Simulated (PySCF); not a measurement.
**What a change does: excited-state calculation on CH$_{7}$FOSi$_{2}$**

System: CH$_{7}$FOSi$_{2}$.
Method of run A: TDDFT LDA/def2-SVPD, vertical, gas phase, core orbitals frozen in the response (PySCF 2.14.0).

The geometry comes from this level: PBE0-D3(BJ)/def2-SVP. Text and figures count atoms from 1; the logs count them from 0 in places.

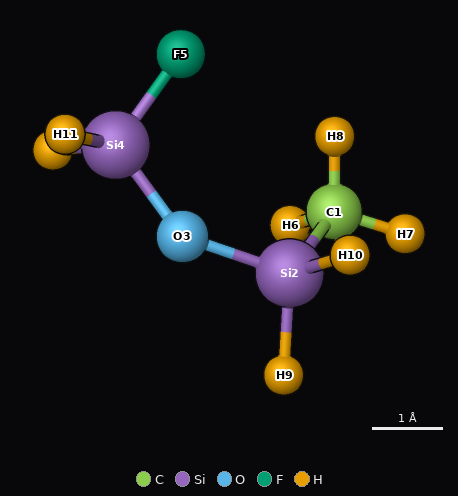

**Figure 1.** The structure as given in the input (ball-and-stick view, seen at a tilt; atoms are numbered from 1 in the order of the input). Bond lengths as drawn: C–H 1.10 Å, C–Si 1.87 Å, F–Si 1.63 Å, H–Si 1.48 to 1.49 Å and O–Si 1.64 to 1.67 Å.

## The input, run A
```
{"job": {"kind": "uv", "xc": "LDA", "basis": "def2-SVPD", "ip": true}, "charge": 0, "multiplicity": 1}
C     -1.616993     0.693394     0.121336
Si    -0.791381    -0.774616    -0.682432
O      0.764531    -0.944728    -0.088649
Si     2.040110    -0.084963     0.469544
F      1.847589     1.466835     0.023231
H     -1.681637     0.558072     1.212291
H     -2.637452     0.836989    -0.266849
H     -1.037124     1.608155    -0.077694
H     -1.514306    -2.043577    -0.381578
H     -0.717455    -0.594365    -2.163086
H      3.293922    -0.584732    -0.145559
H      2.081516    -0.112060     1.954106
```

The first line tells a small driver script what to run in PySCF; the rest is the geometry in Å.

Command:
```bash
OMP_NUM_THREADS=1 python <driver script> task.json out
```

Hardware: 1 CPU thread, shared host.

## Output (run A)
```
coarse grid: 10848 points
cycle   1  E = -792.0094194514  dE =  2.614e-01  |g| = 9.664e-01  |ddm| = 4.492e+00
cycle   2  E = -791.1844128065  dE =  8.250e-01  |g| = 2.222e+00  |ddm| = 2.952e+00
cycle   3  E = -792.1768886270  dE = -9.925e-01  |g| = 2.736e-01  |ddm| = 2.241e+00
cycle   4  E = -792.1913129664  dE = -1.442e-02  |g| = 1.322e-01  |ddm| = 4.448e-01
cycle   5  E = -792.1945754227  dE = -3.262e-03  |g| = 4.162e-02  |ddm| = 1.437e-01
cycle   6  E = -792.1948897941  dE = -3.144e-04  |g| = 1.165e-02  |ddm| = 5.149e-02
cycle   7  E = -792.1949220222  dE = -3.223e-05  |g| = 2.396e-03  |ddm| = 1.770e-02
cycle   8  E = -792.1949235259  dE = -1.504e-06  |g| = 4.586e-04  |ddm| = 4.354e-03
final grid: 95480 points
cycle   9  E = -792.2911614022  dE = -1.715e-05  |g| = 2.766e-03  |ddm| = 6.864e-02
cycle  10  E = -792.2911578275  dE =  3.575e-06  |g| = 4.724e-03  |ddm| = 8.200e-03
cycle  11  E = -792.2911631538  dE = -5.326e-06  |g| = 7.553e-04  |ddm| = 4.921e-03
cycle  12  E = -792.2911632490  dE = -9.521e-08  |g| = 2.741e-04  |ddm| = 1.010e-03
cycle  13  E = -792.2911632640  dE = -1.501e-08  |g| = 4.622e-05  |ddm| = 3.543e-04
cycle  14  E = -792.2911632646  dE = -6.123e-10  |g| = 1.337e-05  |ddm| = 9.384e-05
converged SCF energy = -792.2911632646

Static polarisability (au): isotropic 71.115, principal 63.990 70.798 78.556

Singlet excitations
state   eV       nm        f      main configurations
  1   6.5662    188.8   0.00252   H->L 0.99
  2   6.6784    185.6   0.00874   H->L+1 0.99
  3   6.9537    178.3   0.00259   H-1->L 0.99
  4   7.0932    174.8   0.01163   H-1->L+1 0.97
  5   7.2268    171.6   0.01297   H->L+2 0.95
  6   7.5353    164.5   0.00305   H-2->L 0.89
  7   7.6401    162.3   0.02969   H-1->L+2 0.85, H-2->L+1 0.08
  8   7.6652    161.7   0.00613   H-2->L+1 0.50, H->L+3 0.30, H-1->L+2 0.11
  9   7.7454    160.1   0.00363   H->L+3 0.50, H-2->L+1 0.35, H->L+4 0.10
 10   7.7742    159.5   0.07618   H->L+4 0.85, H->L+3 0.08

Triplet excitations (Tamm-Dancoff, eV): 6.3460 6.5453 6.7457 6.9617
Vertical ionisation energy (delta-SCF) = 10.0730 eV
```

For run B the input was changed thus:
```diff
-"xc": "LDA"
+"xc": "CAM-B3LYP"
```

How does run B compare with run A?

The total energies belong to different methods, so their difference says nothing on which is more stable or more accurate. The HOMO goes from −7.28 to −10.04 eV. The LUMO goes from −0.82 to 1.07 eV. The lowest excitation goes from 6.57 to 7.77 eV. The strongest computed line goes from 7.77 to 9.30 eV (the strongest in each run, whichever transition that is). The functional changes from LDA to CAM-B3LYP. Exact exchange removes part of the self-interaction error of semilocal functionals, which pushes filled and empty levels apart. The SCF takes 13 iterations against 14.

## Output (run B)
```
coarse grid: 10848 points
cycle   1  E = -795.8853422703  dE =  1.876e-01  |g| = 8.493e-01  |ddm| = 4.207e+00
cycle   2  E = -795.7888636574  dE =  9.648e-02  |g| = 1.146e+00  |ddm| = 2.038e+00
cycle   3  E = -796.0199410671  dE = -2.311e-01  |g| = 7.280e-02  |ddm| = 1.013e+00
cycle   4  E = -796.0208590545  dE = -9.180e-04  |g| = 4.032e-02  |ddm| = 1.428e-01
cycle   5  E = -796.0211721943  dE = -3.131e-04  |g| = 1.039e-02  |ddm| = 4.191e-02
cycle   6  E = -796.0211897778  dE = -1.758e-05  |g| = 2.532e-03  |ddm| = 1.633e-02
cycle   7  E = -796.0211911530  dE = -1.375e-06  |g| = 3.718e-04  |ddm| = 3.777e-03
final grid: 95480 points
cycle   8  E = -796.1304688149  dE = -1.080e-05  |g| = 2.456e-03  |ddm| = 3.466e-02
cycle   9  E = -796.1304687775  dE =  3.736e-08  |g| = 2.608e-03  |ddm| = 6.315e-03
cycle  10  E = -796.1304702108  dE = -1.433e-06  |g| = 2.679e-04  |ddm| = 2.394e-03
cycle  11  E = -796.1304702225  dE = -1.178e-08  |g| = 1.114e-04  |ddm| = 3.514e-04
cycle  12  E = -796.1304702252  dE = -2.613e-09  |g| = 1.875e-05  |ddm| = 1.686e-04
cycle  13  E = -796.1304702252  dE = -5.912e-11  |g| = 9.087e-06  |ddm| = 2.546e-05
converged SCF energy = -796.1304702252

Static polarisability (au): isotropic 65.982, principal 60.176 65.852 71.918

Singlet excitations
state   eV       nm        f      main configurations
  1   7.7660    159.7   0.00231   H->L+1 0.83
  2   7.9603    155.8   0.01718   H->L 0.59, H->L+2 0.15
  3   8.1502    152.1   0.00055   H-1->L+1 0.74, H-1->L+2 0.09
  4   8.4031    147.5   0.03888   H->L+2 0.46, H->L 0.22, H-2->L+1 0.16
  5   8.5408    145.2   0.04535   H-1->L 0.74, H-1->L+2 0.14
  6   8.6878    142.7   0.01343   H->L+5 0.33, H-2->L+1 0.26, H-2->L 0.12
  7   8.9496    138.5   0.10444   H->L+3 0.57, H->L+4 0.10, H-2->L+4 0.08
  8   9.0694    136.7   0.03807   H->L+4 0.36, H-2->L 0.20, H-1->L+4 0.12
  9   9.1608    135.3   0.06535   H-1->L+2 0.57, H-1->L 0.10, H-1->L+1 0.09
 10   9.3011    133.3   0.11608   H-1->L+4 0.34, H-1->L+3 0.21, H->L+4 0.20

Triplet excitations (Tamm-Dancoff, eV): 7.3851 7.5717 7.7548 7.9912
Vertical ionisation energy (delta-SCF) = 10.8785 eV
```

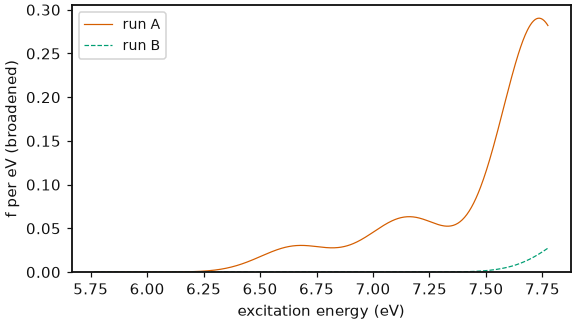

**Figure 2.** Absorption of the two runs from their computed states, each broadened by a Gaussian of 0.35 eV full width; the range ends where the shorter list of states ends.

## The two runs side by side

```csv
quantity,run A,run B
outcome,converged,converged
total energy (hartree),−792.291163,−796.130470
HOMO (eV),−7.28,−10.04
LUMO (eV),−0.82,1.07
dipole moment (D),0.94,0.93
lowest excitation (eV),6.57,7.77
SCF iterations,14,13
strongest computed line (eV),7.77,9.30
basis functions,170,170
wall time (shared host),98 s,2 min
```

Hardware used for the timed runs behind this: one thread of Intel Xeon Platinum 8259CL. The machines were shared with other jobs.
